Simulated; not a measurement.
## Run report: Au$_{2}$I$_{3}$, single-point calculation

- system: Au$_{2}$I$_{3}$ (5 atoms in the cell)
- method: DFT, PBE, plane waves, PAW, no spin polarisation

The structure was built on a prototype by a generator; it need not be a known phase. Figures and captions count atoms from 1; the log counts them from 0 in places.

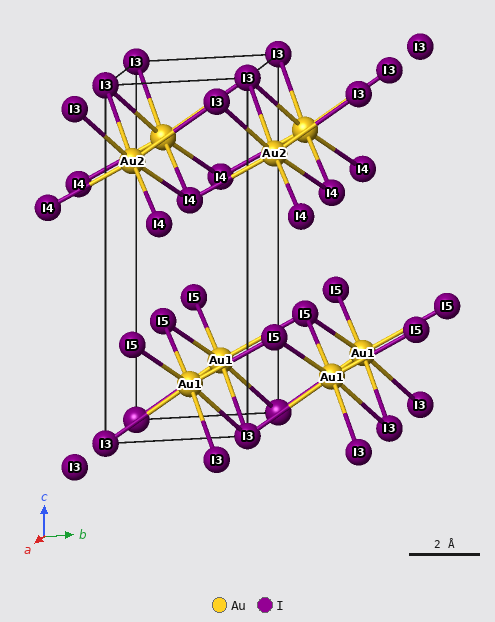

Fig. 1: The input geometry (ball-and-stick view of the cell of the calculation, repeated 2 × 2 × 1, seen slightly off an axis; bonded neighbours outside the cell are drawn too; atoms are numbered from 1 in the order of the input). Near neighbours in the crystal (not all of them lie inside the picture): Au has 6 I at 2.88 to 3.08 Å; I has 6 Au at 3.08 Å; I has 3 Au at 2.88 Å.

The input:
```yaml
crystal:
  lattice:
    - [4.3009995788, 0.0, 0.0]
    - [-2.1504997894, 3.7247748969, 0.0]
    - [0.0, 0.0, 10.4522635054]
  atoms:
    - { symbol: Au, position: [0.3333333333, 0.6666666667, 0.1739005087] }
    - { symbol: Au, position: [0.6666666667, 0.3333333333, 0.8260994913] }
    - { symbol: I, position: [0.0, 0.0, 0.0] }
    - { symbol: I, position: [0.3333333333, 0.6666666667, 0.6873551046] }
    - { symbol: I, position: [0.6666666667, 0.3333333333, 0.3126448954] }
basis:
  ecutwfc: 420
kpoints:
  mp_grid: { grid: [12, 12, 4] }
hamiltonian:
  xc: pbe
scf:
  occupations: { method: gaussian, width: 0.1 }
  algorithm: direct_min
output:
  forces: true
  eigenvalues: true
  stress: true
```

Machine: 1 thread of Arm Neoverse V1, 24 GiB of memory available, shared host.

Command:
```bash
dft run input.yaml --threads 1 --pin off --max-ram 2560MiB --backend cpu --events-out ev --progress --plain --runs-dir out
```

The program's output:
```
Engine: dft, aarch64-unknown-linux-gnu
Pseudopotentials: kind: paw
Pseudopotential: Au, paw, valence charge 19, recommended cutoff 420 eV (normal), Au.paw
Pseudopotential: I, paw, valence charge 17, recommended cutoff 420 eV (normal), I.paw
Functional definition: PBE
  parameter kappa = 0.804
  parameter beta = 0.06672455060314922
  exchange = pbe_x(kappa = kappa, mu = beta*pi^2/3)
  correlation = pbe_c(beta = beta)
Crystal: 5 atoms, lattice volume = 167.448 Å³
Basis set: ecut = 420 eV, 3245 PW (Γ), exchange–correlation on 60×60×144 points (8 copies of the dense FFT grid, shifted against one another)
Bands: 54, of which v1, the nominal top of the filled ones, is band 45 counted from 1 (44 counted from 0)
Symmetry: 12 space group operations
Space group: P-3m1 (ITA 164), of the structure as read, at distance tolerance 5.5e-5 Å
k-points: 69 of 576
Non-local potential: Au, projectors of the file, l = 0: 3, l = 1: 2, l = 2: 2, l = 3: 1
Non-local potential: I, projectors of the file, l = 0: 2, l = 1: 2, l = 2: 2, l = 3: 2
PAW form: soft (Blöchl's): semilocal exchange-correlation on the pseudo side does not see the compensation charge
PAW one-centre angular grid: Au, 590 points (default); XC on 64 Gauss nodes
PAW one-centre angular grid: I, 590 points (default); XC on 64 Gauss nodes
Initial density: superposition of atomic densities (neutral atoms: chi_scale 0, normalization atom), corrected by the library's trained network
Initial wavefunctions: pseudopotential atomic-orbital guess
Functional: x = pbe(κ = 0.804, μ = 0.2195149727645171), c = pbe(β = 0.06672455060314922)
SCF iter   1: F=—  HF=-48837.001834 eV  |F-HF|=—  |Δ(HF+E_count)|=         —  Δρ=2.75e-3  dr2=1.73e-2  ethr=1.77e-3  ⟨swp⟩=10.0  Hψ=15850  notcnv=0
preconditioner: auto → LDOS  [metal: Δε(μ)=0.000 eV  Ē_g=9.479 eV  σ=0.100 eV  W_gap=0.00  n_scr=38 (ndim 8)  ℏωp=18.8 eV  f_vac=0.164  D(μ)=7.13/eV (n_scr^D=50)  β→1.0]
SCF iter   2: F=—  HF=-48837.001425 eV  |F-HF|=—  |Δ(HF+E_count)|=   4.09e-4  Δρ=1.73e-3  dr2=5.59e-3  ethr=1.94e-5  ⟨swp⟩=4.3  Hψ=9954  notcnv=0  defer=26
SCF iter   3: F=—  HF=-48836.999586 eV  |F-HF|=—  |Δ(HF+E_count)|=   1.84e-3  Δρ=3.69e-4  dr2=9.21e-4  ethr=6.28e-6  ⟨swp⟩=3.2  Hψ=7106  notcnv=0  defer=6
iter 4 solved again at ethr=3.55e-8 eV; its pass at ethr=1.03e-6 eV (dr2=3.16e-5 eV) is discarded
SCF iter   4: F=—  HF=-48836.999446 eV  |F-HF|=—  |Δ(HF+E_count)|=   1.40e-4  Δρ=9.96e-5  dr2=3.25e-5  ethr=3.55e-8  ⟨swp⟩=4.0  Hψ=16845  notcnv=0  defer=2
SCF iter   5: F=—  HF=-48836.999434 eV  |F-HF|=—  |Δ(HF+E_count)|=   1.15e-5  Δρ=3.25e-5  dr2=2.64e-6  ethr=3.55e-8  ⟨swp⟩=3.0  Hψ=7235  notcnv=0  defer=1
SCF iter   6: F=—  HF=-48836.999434 eV  |F-HF|=—  |Δ(HF+E_count)|=   6.19e-7  Δρ=4.84e-6  dr2=3.92e-8  ethr=2.97e-9  ⟨swp⟩=3.0  Hψ=7349  notcnv=0
SCF iter   7: F=-48836.999434 eV  HF=-48836.999434 eV  |F-HF|=2.47e-9  |Δ(HF+E_count)|=   4.22e-9  Δρ=1.21e-6  dr2=2.46e-9  ethr=4.41e-11  ⟨swp⟩=4.0  Hψ=9944  notcnv=0
SCF 1 converged in 7 iterations: F = -48836.999434 eV  dr2 = 2.46e-9
  Residual-converged pass: ⟨swp⟩=2.3  Hψ=6816  notcnv=0  max |occ|·‖R‖ = 6.7e-6 eV (tolerance 6.7e-6 eV)  dr2=2.51e-9  dr2_onsite=5.63e-10  max |Δocc| = 2.3e-11
  greatest PAW one-centre occupation: 1.000 electrons in one spin orbital (limit 2), on the Au atom at site 1 (counted from 0), in its partial waves of l = 0
```

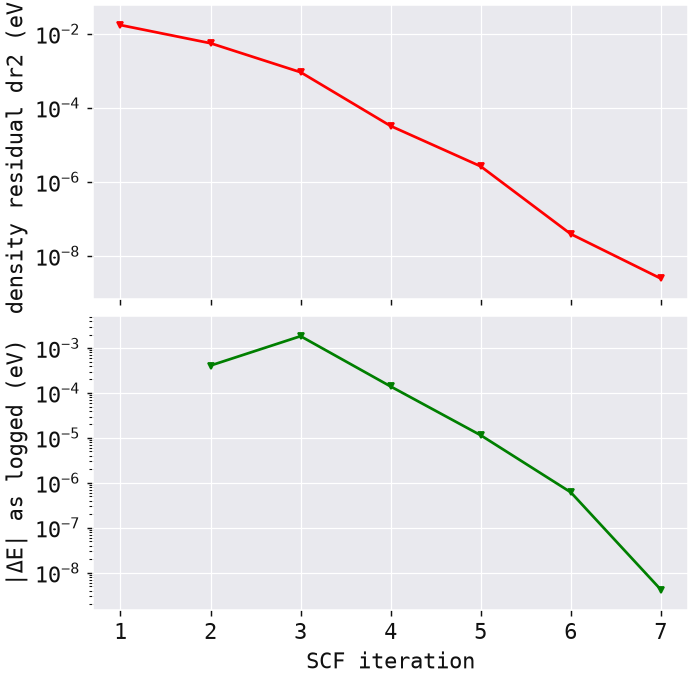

Fig. 2: Convergence of the self-consistent field: density residual dr2 and size of the energy change against the SCF iteration. The residual falls at every step.

```
SCF converged after 7 iterations
Stability not checked: this state was not tested for a lower state beside it, because a direct minimisation reached the state, and no test of it is asked (direct_minimisation; see scf.lower_state_search)
Free energy (F): -48836.999434 eV
Harris-Foulkes:  -48836.999434 eV  (|F-HF|=2.47e-9)
Internal energy: -48836.963336 eV  (E = F + TS)
E sigma→0 (E₀):  -48836.981385 eV
Entropy (-TS):   -0.036097 eV (-7.219 meV/atom)
Fermi energy:    8.112514 eV
--- Per-component energies (eV) ---
  E_band       = -1911.014367
  E_kinetic    = 1774.720414
  E_local      = -13411.922369  (includes V_loc(G=0)·N_el)
  E_nonlocal   = -123.048000
  E_hartree    = 6375.840199
  E_xc         = -836.819022
  E_vxc        = -931.510564  (∫ρ·V_xc dr)
  E_paw        = -33861.455754  (= ΣΔE_a)
  E_vpaw       = -1970.938534  (= ΣTr[D̂ρ^β])
  E_aug_tail   = 0.002820  (compensation charges beyond the density's cutoff)
  E_ewald      = -8754.281625
  E_smearing   = -0.036097  (= −TS)
  E_closure    = -0.000000  (closes the sum)
  Σ components = -48836.999434   (vs F -48836.999434, Δ=0.00e0)
--- Forces (eV/Å), atoms counted from 1 ---
  atom   1  Au     0.00000000     0.00000000     0.00311274
  atom   2  Au     0.00000000     0.00000000    -0.00311274
  atom   3  I      0.00000000     0.00000000     0.00000000
  atom   4  I      0.00000000     0.00000000    -0.00073412
  atom   5  I      0.00000000     0.00000000     0.00073412
  max |Σ_I F_I| component: 9.25e-18 eV/Å
--- Stress (GPa, compression-positive) ---
        0.000944       0.000000       0.000000
        0.000000       0.000944       0.000000
        0.000000       0.000000       0.022236
  P = ⅓ Tr σ = 0.0080 GPa (0.080 kbar)
--- Band table (eV; the first three rows and the last of 69) ---
  k-point 0: bands = ["-96.4506", "-96.4506", "-47.9357", "-47.9357", "-47.9356", "-47.9356", "-47.9110", "-47.9107", "-37.4107", "-37.4107", "-37.3907", "-37.3907", "-37.3877", "-36.8859", "-36.8859", "-36.8859", "-36.8859", "-36.8451", "-36.8451", "-36.8450", "-36.8450", "-36.8312", "-36.8312", "-5.3629", "-4.6780", "-4.5095", "2.8604", "3.5341", "3.5341", "3.8999", "3.9475", "3.9475", "4.8392", "4.8392", "4.9701", "4.9701", "5.2677", "5.5546", "6.4777", "6.4777", "6.9490", "7.7156", "7.7156", "8.3545", "8.3545", "9.2530", "11.2507", "11.6286", "13.5732", "13.5732", "13.9867", "14.9220", "14.9220", "15.0709"]
  k-point 1: bands = ["-96.4506", "-96.4506", "-47.9357", "-47.9357", "-47.9356", "-47.9356", "-47.9110", "-47.9107", "-37.4107", "-37.4107", "-37.3907", "-37.3907", "-37.3877", "-36.8859", "-36.8859", "-36.8858", "-36.8858", "-36.8451", "-36.8451", "-36.8451", "-36.8451", "-36.8312", "-36.8312", "-5.3564", "-4.7216", "-4.4708", "2.7799", "3.5318", "3.5318", "3.9513", "3.9513", "4.0408", "4.8393", "4.8393", "4.9702", "4.9702", "5.2674", "5.6288", "6.4659", "6.4659", "6.6590", "7.7446", "7.7446", "8.3358", "8.3358", "9.5748", "11.0983", "11.5883", "13.5404", "13.5404", "14.0665", "14.9555", "15.0019", "15.0019"]
  k-point 2: bands = ["-96.4506", "-96.4506", "-47.9357", "-47.9357", "-47.9356", "-47.9356", "-47.9110", "-47.9107", "-37.4107", "-37.4107", "-37.3907", "-37.3907", "-37.3877", "-36.8859", "-36.8859", "-36.8859", "-36.8859", "-36.8451", "-36.8451", "-36.8451", "-36.8451", "-36.8312", "-36.8312", "-5.3495", "-4.7555", "-4.4422", "2.7127", "3.5296", "3.5296", "3.9550", "3.9550", "4.1717", "4.8393", "4.8393", "4.9703", "4.9703", "5.2676", "5.7717", "6.3244", "6.4543", "6.4543", "7.7752", "7.7752", "8.3154", "8.3154", "9.9522", "10.8574", "11.5522", "13.5100", "13.5100", "14.1543", "14.8576", "15.0824", "15.0824"]
  k-point 68: bands = ["-96.4506", "-96.4506", "-47.9361", "-47.9361", "-47.9361", "-47.9361", "-47.9108", "-47.9108", "-37.4104", "-37.4104", "-37.3908", "-37.3908", "-37.3874", "-36.8856", "-36.8856", "-36.8856", "-36.8856", "-36.8452", "-36.8452", "-36.8451", "-36.8451", "-36.8309", "-36.8309", "-4.7520", "-4.3044", "-4.3044", "2.9960", "2.9960", "3.6403", "3.7650", "3.8121", "4.2946", "4.2946", "4.4489", "4.4489", "4.9661", "5.0656", "5.0656", "5.5736", "5.7771", "5.7771", "6.7751", "6.9271", "6.9271", "7.8739", "10.6356", "10.6356", "13.7188", "14.1723", "14.3318", "14.3318", "15.2670", "15.2670", "15.7592"]
```

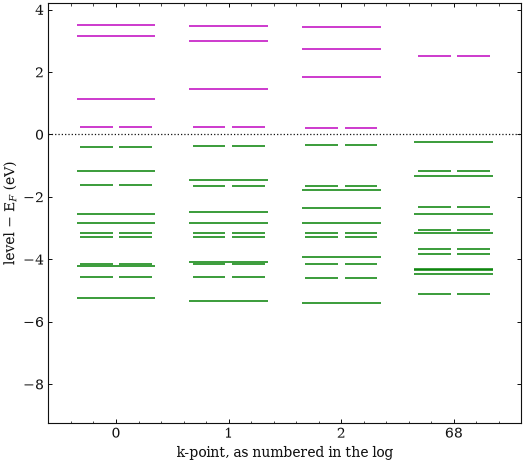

Fig. 3: Kohn–Sham levels near the Fermi level (dotted) at the few k-points that the log prints; levels within 0.02 eV of each other stand side by side. The system is metallic on the full mesh.

Key numbers:

| quantity | value |
| --- | --- |
| outcome | converged |
| space group (tolerance 0.01 Å) | P-3m1 (164) |
| electrons treated | 89 |
| free energy | −48836.9994 eV |
| Fermi energy | 8.113 eV |
| gap on the k-point mesh | none (metallic) |
| pressure | 0.01 GPa |
| largest force (length of the vector) | 0.003 eV/Å |
| wall time | 3.2 min |
| peak memory | 1.5 GiB |

Settings chosen away from the usual ones: scf.algorithm set to direct_min. Spin–orbit coupling is left out, which matters for Au. The cell holds an odd number of electrons but the run has no spin polarisation, so it comes out as a metal.
